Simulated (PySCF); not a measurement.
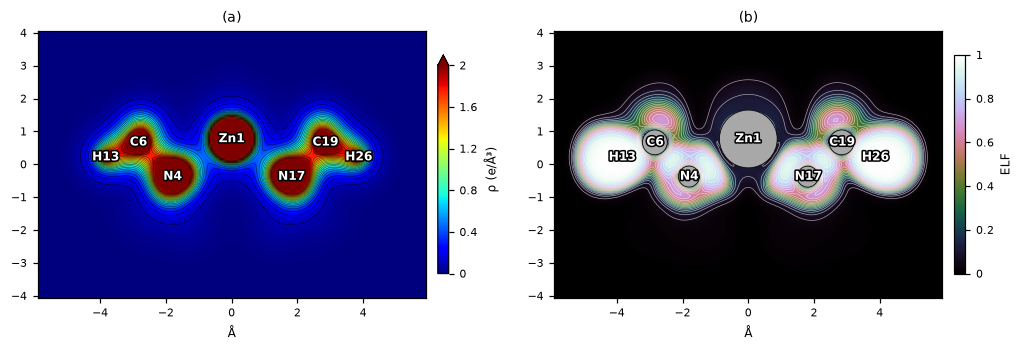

C₆H₁₈Br₂N₂Zn (SMILES C[N](C)(C)->[Zn]([Br])([Br])<-[N](C)(C)C). (a) electron density; (b) ELF on the plane of atoms N4, Zn1 and N17. Grey discs cover the atomic cores in the ELF map.

Geometry: PBE0-D3(BJ)/def2-SVP.

Theory: PySCF 2.14.0, CAM-B3LYP/def2-SVPD, SCF density, gas phase.

```xyz
29

Zn    0.8077    0.0255    0.8182
Br   -0.0109    0.0559    3.0346
Br    3.0304    0.0116    0.0211
N     0.0060    1.8182   -0.0287
C    -1.4256    1.9378    0.2394
C     0.7431    2.8652    0.6886
C     0.2893    1.8941   -1.4604
H    -1.8060    2.9303   -0.0657
H    -1.6081    1.7856    1.3127
H    -1.9763    1.1690   -0.3208
H     0.5498    2.7708    1.7664
H     1.8202    2.7357    0.5124
H     0.4310    3.8687    0.3443
H     1.3591    1.7059   -1.6290
H    -0.2895    1.1286   -1.9966
H     0.0173    2.8853   -1.8684
N    -0.0051   -1.7944    0.0417
C     0.2964   -1.9468   -1.3798
C     0.7084   -2.8128    0.8217
C    -1.4415   -1.8811    0.2955
H     0.0161   -2.9541   -1.7403
H     1.3708   -1.7815   -1.5431
H    -0.2639   -1.2024   -1.9629
H     1.7893   -2.7064    0.6533
H     0.5028   -2.6600    1.8905
H     0.3872   -3.8285    0.5250
H    -1.6351   -1.6752    1.3577
H    -1.9736   -1.1327   -0.3088
H    -1.8329   -2.8816    0.0334
```

Question: Describe what can be read from this map.

Answer:
- The plane passes through Zn, N, C and H nuclei.
- C–N (1.47 Å): ρ is about 1.9 e/Å³ halfway; the ELF peaks at about 0.95 between the atoms, as expected for localised, covalent bonding.
- Zn–N (2.14 Å): ρ is about 0.47 e/Å³ halfway; the ELF peaks at about 0.95 in the valence shell of N, 0.6 Å from its nucleus, and is about 0.25 at the midpoint.
- C–H (1.11 Å): ρ is about 1.9 e/Å³ halfway; the ELF climbs to about 1 towards the hydrogen, as it does in any bond to H (an ordinary covalent bond to hydrogen).

Timing: the TDDFT CAM-B3LYP/def2-SVPD run behind this (29 atoms in its input) took 7.4 min (wall time) on 2 threads of Intel Xeon Platinum 8259CL, with a peak memory of 4.3 GiB. The host was shared with other jobs.
